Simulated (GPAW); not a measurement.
# U-revPBE-D3(BJ)/dzp (scalar-relativistic datasets, berendsen dynamics) run of [PHF3]+ (SMILES F[PH+](F)F)

Aim: a short trajectory of [PHF3]+. 

The calculation is run with GPAW 26.7.0.

4 further runs of the same task are left out: 4 set aside as unsound or not needed.

### 1 The system as given

[PHF3]+ has 5 atoms, charge +1, and is taken as a singlet. SMILES: `F[PH+](F)F`. The coordinates come from a GFN2-xTB relaxation. The run starts from this shape.

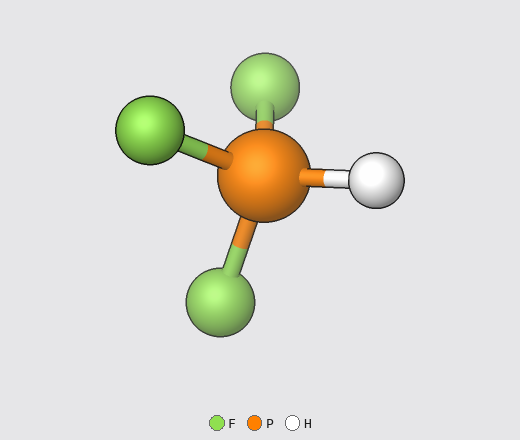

Viewed from a chosen angle; fluorine green, phosphorus orange, hydrogen white.

### 2 A short trajectory at U-revPBE-D3(BJ)/dzp (scalar-relativistic datasets, berendsen dynamics)

File gs_md.py:

```python
import numpy as np
from ase import Atoms, units
from ase.calculators.mixing import SumCalculator
from ase.md.nvtberendsen import NVTBerendsen
from ase.md.velocitydistribution import MaxwellBoltzmannDistribution, Stationary, ZeroRotation
from dftd3.ase import DFTD3
from gpaw import GPAW
from gpaw.utilities.adjust_cell import adjust_cell

# Atomic positions
mol = Atoms("FPFFH",
    positions=[[ -0.656630,  -0.057650,   1.326690],
               [  0.069480,   0.083300,  -0.005190],
               [  0.694150,  -1.289710,  -0.222090],
               [ -1.059590,   0.131070,  -1.027050],
               [  0.952580,   1.133000,  -0.072370]])
adjust_cell(mol, 4.5, h=0.18)

# Calculator
calc = GPAW(mode="lcao",
            spinpol=True,
            symmetry="off",
            xc="revPBE",
            charge=1,
            h=0.18,
            maxiter=80,
            basis="dzp",
            txt="gs.txt")
mol.calc = SumCalculator([DFTD3(method="revPBE", damping="d3bj"), calc])

rng = np.random.default_rng(348)
MaxwellBoltzmannDistribution(mol, temperature_K=100, rng=rng)
Stationary(mol)
ZeroRotation(mol)
dyn = NVTBerendsen(mol, timestep=0.25 * units.fs, temperature_K=100, taut=50 * units.fs, trajectory="md.traj", logfile="-")
dyn.run(20)
```

On the command line:

```console
$ python gs_md.py > gs_md.log
```

The program printed:

```text
gs_md.py:32: DeprecationWarning: Use thermalize_momenta
  MaxwellBoltzmannDistribution(mol, temperature_K=100, rng=rng)
Time[ps]      Etot[eV]     Epot[eV]     Ekin[eV]    T[K]
0.0000         -11.1276     -11.2064       0.0789   122.0
0.0003         -11.1274     -11.1946       0.0672   104.0
0.0005         -11.1272     -11.1833       0.0562    86.9
0.0007         -11.1269     -11.1731       0.0462    71.5
0.0010         -11.1265     -11.1644       0.0379    58.6
0.0013         -11.1262     -11.1577       0.0315    48.7
0.0015         -11.1259     -11.1534       0.0274    42.4
0.0018         -11.1257     -11.1514       0.0258    39.9
0.0020         -11.1254     -11.1520       0.0266    41.1
0.0022         -11.1253     -11.1549       0.0296    45.8
0.0025         -11.1252     -11.1597       0.0346    53.5
0.0028         -11.1251     -11.1661       0.0410    63.5
0.0030         -11.1251     -11.1735       0.0484    74.9
0.0032         -11.1252     -11.1814       0.0562    87.0
0.0035         -11.1254     -11.1892       0.0638    98.8
0.0037         -11.1256     -11.1964       0.0708   109.6
0.0040         -11.1258     -11.2025       0.0767   118.7
0.0043         -11.1260     -11.2073       0.0813   125.8
0.0045         -11.1263     -11.2107       0.0844   130.5
0.0047         -11.1266     -11.2125       0.0859   132.9
0.0050         -11.1269     -11.2127       0.0859   132.9
```

gs.txt:

```text
__  _  _
 | _ |_)|_||  |
 |__||  | ||/\| - 26.7.0

units:  Angstrom and eV
cores:  1
OpenMP: False

Versions:
  Python: 3.12.14
  ASE:    3.29.0
  Numpy:  2.5.5
  Scipy:  1.18.1
  Libxc:  7.0.0

        _gpaw.cpython-312-x86_64-linux-gnu.so

Input parameters:
  mode=LCAO(),
  basis={'default': 'dzp'},
  charge=1,
  h=0.18,
  maxiter=80,
  spinpol=True,
  symmetry=Symmetry(point_group=False, time_reversal=False),
  xc=XC(name='revPBE')
        .---------------------------.
       /|                           |
      / |                           |
     /  |                           |
    /   |                           |
   /    |                           |
  /     |                           |
 *      |                           |
 |      |                           |
 |      |        F                  |
 |      |             H             |
 |      |          P                |
 |      |       F   F               |
 |      |                           |
 |      .---------------------------.
 |     /                           /
 |    /                           /
 |   /                           /
 |  /                           /
 | /                           /
 |/                           /
 *---------------------------*

Atoms  # Å, Bohr magnetons
|   | symbol |        x |        y |        z |    initial magnetic moments |
|---|--------|----------|----------|----------|-----------------------------|
| 0 |      F | 5.156875 | 5.780705 | 6.936870 | ( 0.0000,  0.0000,  0.0000) |
| 1 |      P | 5.882985 | 5.921655 | 5.604990 | ( 0.0000,  0.0000,  0.0000) |
| 2 |      F | 6.507655 | 4.548645 | 5.388090 | ( 0.0000,  0.0000,  0.0000) |
| 3 |      F | 4.753915 | 5.969425 | 4.583130 | ( 0.0000,  0.0000,  0.0000) |
| 4 |      H | 6.766085 | 6.971355 | 5.537810 | ( 0.0000,  0.0000,  0.0000) |

Unit cell  # Å
| periodic |         x |         y |         z |   lengths |    angles |
|----------|-----------|-----------|-----------|-----------|-----------|
|       no | 11.520000 |  0.000000 |  0.000000 | 11.520000 | 90.000000 |
|       no |  0.000000 | 11.520000 |  0.000000 | 11.520000 | 90.000000 |
|       no |  0.000000 |  0.000000 | 11.520000 | 11.520000 | 90.000000 |

Number of symmetries: 1
Symmetry operations  # r_c * U_cc + t_c -> r_c
|   | kind |            matrix            |
|---|------|------------------------------|
| 0 |  E   |  1, 0, 0,  0, 1, 0,  0, 0, 1 |

BZ-sampling:
  Number of BZ points: 1
  Number of IBZ points: 1

  Monkhorst-Pack size: [1, 1, 1]
  Monkhorst-Pack shift: [0, 0, 0]

K-points  # in reciprocal-cell coordinates
|   |                                coordinates |     weight |
|---|--------------------------------------------|------------|
| 0 | (  0.00000000,   0.00000000,   0.00000000) | 1.00000000 |

basis functions: 57
Spin-components: 2 (collinear spins)
Bands:           17
Projectors:      23
Spin-degeneracy: 1
Datatype:        <class 'float'>

  Storage: CPU
  Wave functions: 15_504 bytes (15_504 per core)

Parallelization:
  kpt:    1
  domain: 1
  band:   1

Density:
  Valence electrons: 27.0
  Components: 2
  Grid points: [64 64 64]
  Charge: 1.0  # |e|

Potential:
  Grid points: [64 64 64]

species:
  F:
    name:    Fluorine
    Z:       9.0
    valence: 7
    core:    2
    charge:  0.0  # [|e|]
    file:    F.revPBE.gz
    compensation charges:
      type: gauss
      rc: 0.20  # [Å]
      lmax: 2
    cutoffs:
      filter: 1.14  # [Å]
      core: 0.74  # [Å]
    projectors
    | kind |    occ | energy [eV] | rcut [Å] |
    |------|--------|-------------|----------|
    |   2s |  2.000 |     -29.933 |    0.635 |
    |   2p |  5.000 |     -11.043 |    0.635 |
    |    s |        |      -2.721 |    0.635 |
    |    p |        |      16.168 |    0.635 |
    |    d |        |       0.000 |    0.635 |

    LCAO basis set for F:
      Name: dzp
      File: F.dzp.basis.gz
      Number of radial functions: 5
      Number of spherical harmonics: 13
        l=0, rc=3.8594 Bohr: 2s-sz confined orbital
        l=1, rc=4.8750 Bohr: 2p-sz confined orbital
        l=0, rc=2.0156 Bohr: 2s-dz split-valence wave
        l=1, rc=2.6094 Bohr: 2p-dz split-valence wave
        l=2, rc=4.8750 Bohr: d-type Gaussian polarization
      Number of RI-basis functions 0

  P:
    name:    Phosphorus
    Z:       15.0
    valence: 5
    core:    10
    charge:  0.0  # [|e|]
    file:    P.revPBE.gz
    compensation charges:
      type: gauss
      rc: 0.30  # [Å]
      lmax: 2
    cutoffs:
      filter: 1.69  # [Å]
      core: 1.81  # [Å]
    projectors
    | kind |    occ | energy [eV] | rcut [Å] |
    |------|--------|-------------|----------|
    |   3s |  2.000 |     -13.940 |    0.953 |
    |   3p |  3.000 |      -5.481 |    0.953 |
    |    s |        |      13.271 |    0.953 |
    |    p |        |      21.731 |    0.953 |
    |    d |        |       0.000 |    0.953 |

    LCAO basis set for P:
      Name: dzp
      File: P.dzp.basis.gz
      Number of radial functions: 5
      Number of spherical harmonics: 13
        l=0, rc=6.0938 Bohr: 3s-sz confined orbital
        l=1, rc=7.7031 Bohr: 3p-sz confined orbital
        l=0, rc=3.4375 Bohr: 3s-dz split-valence wave
        l=1, rc=4.4688 Bohr: 3p-dz split-valence wave
        l=2, rc=7.7031 Bohr: d-type Gaussian polarization
      Number of RI-basis functions 0

  H:
    name:    Hydrogen
    Z:       1.0
    valence: 1
    core:    0
    charge:  0.0  # [|e|]
    file:    H.revPBE.gz
    compensation charges:
      type: gauss
      rc: 0.15  # [Å]
      lmax: 2
    cutoffs:
      filter: 0.85  # [Å]
      core: 0.53  # [Å]
    projectors
    | kind |    occ | energy [eV] | rcut [Å] |
    |------|--------|-------------|----------|
    |   1s |  1.000 |      -6.547 |    0.476 |
    |    s |        |      20.664 |    0.476 |
    |    p |        |       0.000 |    0.476 |

    LCAO basis set for H:
      Name: dzp
      File: H.dzp.basis.gz
      Number of radial functions: 3
      Number of spherical harmonics: 5
        l=0, rc=6.4219 Bohr: 1s-sz confined orbital
        l=0, rc=3.6094 Bohr: 1s-dz split-valence wave
        l=1, rc=6.4219 Bohr: p-type Gaussian polarization
      Number of RI-basis functions 0

Reference energy: -17465.672828  # eV

eigensolver:
  <gpaw.new.lcao.eigensolver.LCAOEigensolver object at 0x7aeeab0c8560>
density mixing:
  MSR1-Mixer
  Pratt-step length: 0.05
  Maximum mixing coefficient: 0.75
  Old densities: 10
  SVD Regularization: 0.005
  Good broyden scale: 1.0
  Trust region scale: 1.0
  Backstep threshold: 4.0
  History deletion threshold: 6.0
  Fourier metric: weight=20.0, sigma=0.015

occupation numbers:
  # Zero width

FastPoissonSolver using
    Stencil: 6*3+1=19 point O(h^6) finite-difference Laplacian
    FFT axes: []
    FST axes: [np.int64(0), np.int64(1), np.int64(2)]

xc functional:
  name: revPBE with 2 nearest neighbor stencil
interpolation: tri-quintic # 5. degree polynomial

        .---------------------------.
       /|                           |
      / |                           |
     /  |                           |
    /   |                           |
   /    |                           |
  /     |                           |
 *      |                           |
 |      |                           |
 |      |        F                  |
 |      |             H             |
 |      |          P                |
 |      |       F   F               |
 |      |                           |
 |      .---------------------------.
 |     /                           /
 |    /                           /
 |   /                           /
 |  /                           /
 | /                           /
 |/                           /
 *---------------------------*

Atoms  # Å, Bohr magnetons
|   | symbol |        x |        y |        z |    initial magnetic moments |
|---|--------|----------|----------|----------|-----------------------------|
| 0 |      F | 5.156875 | 5.780705 | 6.936870 | ( 0.0000,  0.0000,  0.0000) |
| 1 |      P 
[... cut ...]
butions:
  Kinetic:          14.595336
  Coulomb:         -10.898601
  Zero:              0.551828
  External:          0.000000
  Xc:              -15.286410
  Entropy:           0.000000
  Spinorbit:         0.000000
  ----------------------------
  Free energy:     -11.037847
  Extrapolated:    -11.037847

dipole moment: (6.067120, 6.151588, 5.576453)  # |e|*Ang

Total magnetic moment: (0.000000, 0.000000, -0.000000)

Local magnetic moments
|        x |        y |         z |
|----------|----------|-----------|
| 0.000000 | 0.000000 |  0.000000 |  # F    0
| 0.000000 | 0.000000 |  0.000000 |  # P    1
| 0.000000 | 0.000000 |  0.000000 |  # F    2
| 0.000000 | 0.000000 | -0.000000 |  # F    3
| 0.000000 | 0.000000 | -0.000000 |  # H    4

Fermi level: -12.876
Eigenvalues  # (at kpt = [0.000, 0.000, 0.000])
| band index |      eig [eV] | occ [0-1] |      eig [eV] | occ [0-1] |
|------------|---------------|-----------|---------------|-----------|
|          0 |       -40.283 |     1.000 |       -40.283 |     1.000 |
|        ... |               |           |               |           |
|          5 |       -21.333 |     1.000 |       -21.333 |     1.000 |
|          6 |       -21.300 |     1.000 |       -21.300 |     1.000 |
|          7 |       -19.155 |     1.000 |       -19.155 |     1.000 |
[... 8 lines of this table left out ...]
|         16 |        -4.275 |     0.000 |        -4.275 |     0.000 |

Gap: 9.504 eV
Transition (v -> c):
  (s=0, k=0, n=12, [0.00, 0.00, 0.00]) -> (s=0, k=0, n=13, [0.00, 0.00, 0.00])
No difference between direct/indirect transitions
vacuum-level: 0.000  # V

Forces  # eV/Ang
|        x |        y |        z |
|----------|----------|----------|
| -0.33879 |  0.65710 |  1.23135 |  # F    0
| -0.06580 | -0.23529 |  0.56337 |  # P    1
|  1.47419 | -1.25479 | -0.38886 |  # F    2
| -0.97234 |  0.93118 | -1.37864 |  # F    3
| -0.11247 |  0.10230 | -0.06178 |  # H    4

Force computation time: 0.224  # s
        .---------------------------.
       /|                           |
      / |                           |
     /  |                           |
    /   |                           |
   /    |                           |
  /     |                           |
 *      |                           |
 |      |                           |
 |      |        F                  |
 |      |             H             |
 |      |          P                |
 |      |       F   F               |
 |      |                           |
 |      .---------------------------.
 |     /                           /
 |    /                           /
 |   /                           /
 |  /                           /
 | /                           /
 |/                           /
 *---------------------------*

Atoms  # Å, Bohr magnetons
|   | symbol |        x |        y |        z |    initial magnetic moments |
|---|--------|----------|----------|----------|-----------------------------|
| 0 |      F | 5.161427 | 5.776044 | 6.943209 | ( 0.0000,  0.0000,  0.0000) |
| 1 |      P | 5.878108 | 5.922075 | 5.601555 | ( 0.0000,  0.0000,  0.0000) |
| 2 |      F | 6.500291 | 4.556641 | 5.390261 | ( 0.0000,  0.0000,  0.0000) |
| 3 |      F | 4.760430 | 5.964957 | 4.579418 | ( 0.0000,  0.0000, -0.0000) |
| 4 |      H | 6.846163 | 6.979810 | 5.552933 | ( 0.0000,  0.0000, -0.0000) |

Unit cell  # Å
| periodic |         x |         y |         z |   lengths |    angles |
|----------|-----------|-----------|-----------|-----------|-----------|
|       no | 11.520000 |  0.000000 |  0.000000 | 11.520000 | 90.000000 |
|       no |  0.000000 | 11.520000 |  0.000000 | 11.520000 | 90.000000 |
|       no |  0.000000 |  0.000000 | 11.520000 | 11.520000 | 90.000000 |

Initialization done in: 1.332 s

convergence criteria:
- Maximum [total energy] change in last 3 cyles: 0.0005 eV / valence electron
- Maximum integral of absolute [dens]ity change: 0.0001 electrons / valence electron
- Maximum integral of absolute [eigenst]ate change: 4e-08 eV^2 / valence electron
maximum number of iterations: 80

SCF iterations
|iter     |     time |      energy | eigst |  dens |  magmom |
|---------|----------|-------------|-------|-------|---------|
|iter:   1| 00:02:31 |  -11.038581c|      c|       |  -0.0000|
|iter:   2| 00:02:32 |  -11.038499c|      c| -3.00 |  -0.0000|
|iter:   3| 00:02:33 |  -11.038263c|      c| -3.06 |  -0.0000|
|iter:   4| 00:02:34 |  -11.038240c|      c| -3.55 |  -0.0000|
|iter:   5| 00:02:36 |  -11.038236c|      c| -3.77 |  +0.0000|
|iter:   6| 00:02:37 |  -11.038236c|      c| -4.42c|  +0.0000|

Converged in 6 steps
SCF loop duration: 6.380 s (1.063 s/step)
Energy contributions relative to reference atoms: (reference = -17465.672828)

Energy contributions:
  Kinetic:          14.329924
  Coulomb:         -10.700499
  Zero:              0.552615
  External:          0.000000
  Xc:              -15.220276
  Entropy:           0.000000
  Spinorbit:         0.000000
  ----------------------------
  Free energy:     -11.038236
  Extrapolated:    -11.038236

dipole moment: (6.068005, 6.152859, 5.576003)  # |e|*Ang

Total magnetic moment: (0.000000, 0.000000, 0.000000)

Local magnetic moments
|        x |        y |        z |
|----------|----------|----------|
| 0.000000 | 0.000000 | 0.000000 |  # F    0
| 0.000000 | 0.000000 | 0.000000 |  # P    1
| 0.000000 | 0.000000 | 0.000000 |  # F    2
| 0.000000 | 0.000000 | 0.000000 |  # F    3
| 0.000000 | 0.000000 | 0.000000 |  # H    4

Fermi level: -12.880
Eigenvalues  # (at kpt = [0.000, 0.000, 0.000])
| band index |      eig [eV] | occ [0-1] |      eig [eV] | occ [0-1] |
|------------|---------------|-----------|---------------|-----------|
|          0 |       -40.278 |     1.000 |       -40.278 |     1.000 |
|        ... |               |           |               |           |
|          5 |       -21.321 |     1.000 |       -21.321 |     1.000 |
|          6 |       -21.295 |     1.000 |       -21.295 |     1.000 |
|          7 |       -19.152 |     1.000 |       -19.152 |     1.000 |
[... 8 lines of this table left out ...]
|         16 |        -4.297 |     0.000 |        -4.297 |     0.000 |

Gap: 9.492 eV
Transition (v -> c):
  (s=1, k=0, n=12, [0.00, 0.00, 0.00]) -> (s=1, k=0, n=13, [0.00, 0.00, 0.00])
No difference between direct/indirect transitions
vacuum-level: 0.000  # V

Forces  # eV/Ang
|        x |        y |        z |
|----------|----------|----------|
| -0.33822 |  0.65512 |  1.21035 |  # F    0
|  0.07480 | -0.08340 |  0.57536 |  # P    1
|  1.47064 | -1.26532 | -0.38999 |  # F    2
| -0.97935 |  0.92871 | -1.37449 |  # F    3
| -0.24848 | -0.03876 | -0.05657 |  # H    4

Force computation time: 0.227  # s

timing:  # [seconds]
  Total:  157.378  # ━━━━━━━━━━━━━━━━━━━━━━━━━━━━━━━━━━━━━━━━━━━━━━━━━━━━━━━━
  Init:     7.533  # ━━╸
  SCF:    117.565  # ━━━━━━━━━━━━━━━━━━━━━━━━━━━━━━━━━━━━━━━━━━
  Forces:   4.738  # ━╸
  Move:    27.389  # ━━━━━━━━━╸
```

It took 2.6 min on 1 thread of Intel Xeon Platinum 8488C (Sapphire Rapids), shared host; peak memory 0.96 GiB.

Steps, from the record of the run:

```tsv
step	potential energy change (eV)	largest force (eV/Å)	temperature (K)
0	0.0000	1.8575	122
1	0.0118	2.0231	104
2	0.0231	2.1654	87
3	0.0333	2.2819	72
4	0.0420	2.3684	59
5	0.0487	2.4127	49
6	0.0531	2.4365	42
7	0.0550	2.4210	40
8	0.0544	2.3679	41
9	0.0515	2.2838	46
10	0.0467	2.1533	53
11	0.0403	2.0035	63
12	0.0329	1.8717	75
13	0.0250	1.8889	87
14	0.0172	1.9063	99
15	0.0100	1.9217	110
16	0.0039	1.9352	119
17	-0.0009	1.9467	126
18	-0.0043	1.9559	131
19	-0.0061	1.9627	133
20	-0.0063	1.9670	133
```

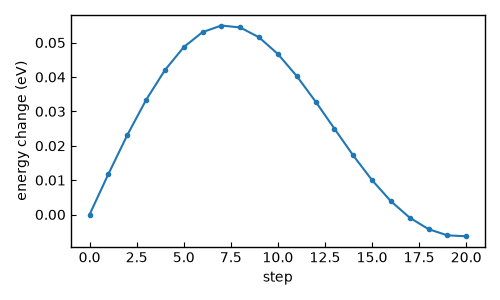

Energy along the run.
